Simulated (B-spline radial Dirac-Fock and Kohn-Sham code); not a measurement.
The ion Es³⁺. The calculation used a Dirac–Hartree–Slater potential; 1 + βP₂(cos θ) + (δ + γ cos²θ) sin θ cos φ with E1 and E1–E2 terms (a B-spline radial code). Open shells are averaged over j.

What should this plot look like? Angular distribution of photoelectrons from N6 (4f5/2) in the plane of the polarisation E (up) and the photon direction k (right), relative to an isotropic one.

At 12.0 keV, β = 0.845, γ = 1.756 and δ = 0.402. At 12.0 keV the emission 45° forward of E is 6.9 times that 45° backward, and the lobe peaks 26° from E towards k.

The result:

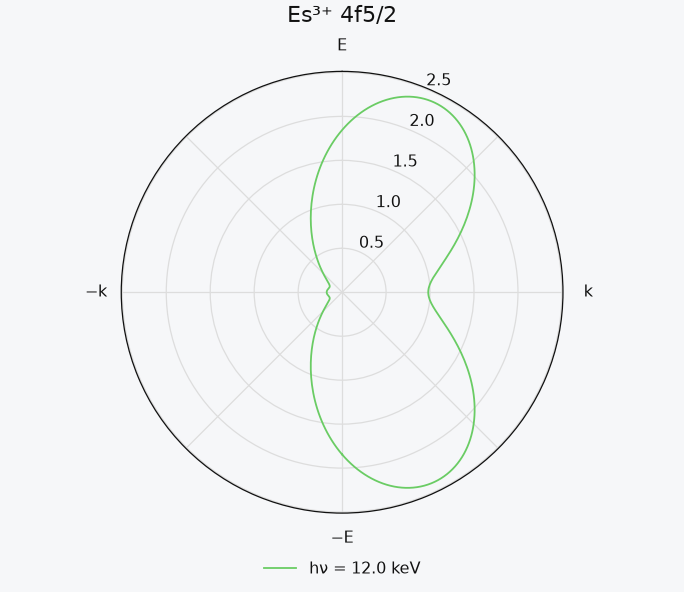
